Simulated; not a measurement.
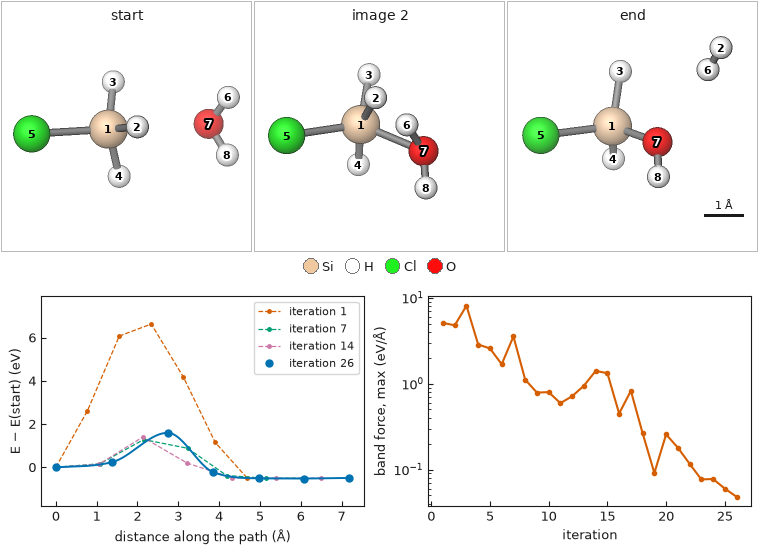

A search for the minimum-energy path of SiH₅OCl, made up of SiH3Cl and H₂O by the nudged elastic band. Images are numbered from 0 (start) to 6 (end). The plot follows the band through its iterations. Style: ball-and-stick. Shown at a tilt.

Level of theory: RKS PBE0-D4/def2-SVP.

Input
```yaml
crystal:
  periodic: [false, false, false]
  atoms:
    - {symbol: Si, position_ang: [-0.648437, -0.037553, -0.785477]}
    - {symbol: H, position_ang: [0.518586, 0.802131, -1.133535]}
    - {symbol: H, position_ang: [-0.294946, -1.459434, -0.605341]}
    - {symbol: H, position_ang: [-1.433675, 0.518714, 0.335597]}
    - {symbol: Cl, position_ang: [-1.898510, 0.035563, -2.441896]}
    - {symbol: H, position_ang: [1.866451, -0.355738, 1.254214]}
    - {symbol: O, position_ang: [0.943505, -0.159232, 1.433888]}
    - {symbol: H, position_ang: [0.947027, 0.655549, 1.942550]}
basis:
  gaussian: {orbitals: def2-SVP}
hamiltonian: {xc: pbe0, dispersion: d4}
neb:
  images: 5
  climbing: true
  max_iterations: 40
  initial_path: idpp
  final_atoms:
    - {symbol: Si, position_ang: [-1.142738, -0.191988, 0.146413]}
    - {symbol: H, position_ang: [3.088077, -0.429505, -1.057246]}
    - {symbol: H, position_ang: [-0.827217, -1.297403, -0.776262]}
    - {symbol: H, position_ang: [-2.011403, -0.612141, 1.269614]}
    - {symbol: Cl, position_ang: [-2.195624, 1.243272, -0.879426]}
    - {symbol: H, position_ang: [2.497748, -0.226120, -0.646588]}
    - {symbol: O, position_ang: [0.293566, 0.386057, 0.668163]}
    - {symbol: H, position_ang: [0.297590, 1.127828, 1.275332]}
```

Run as
```bash
dft run in.yaml --threads 2 --pin off --events-out ev --progress --plain --max-ram 4352MiB
```

### Judge this run.

The run is converged, with reservations. The band converged in 26 iterations. The largest component of the band force went from 5.1 to 0.048 eV/Å. The climbing image converged on the top of the path. The largest force component is 0.28 eV/Å at the start and 0.56 eV/Å at the end; unless such forces sit on atoms held in place, that end is no minimum, and the barrier measured from it can be far off. The first iteration put the highest image at 6.63 eV. Forward barrier 1.59 eV, backward barrier 2.09 eV, with image 2 at the top; the reaction energy is −0.50 eV. Image 5 lies below both ends, at −0.52 eV, so an end isn't at the bottom of its valley.

Limits of the set-up: the start holds two separate molecules, 2.7 Å apart at their closest, whose relative position is a soft coordinate.

The run behind this (8 atoms in its input) took 3.2 min (wall time) on 2 threads of Arm Neoverse V1. The host was shared, and the program was a development build.
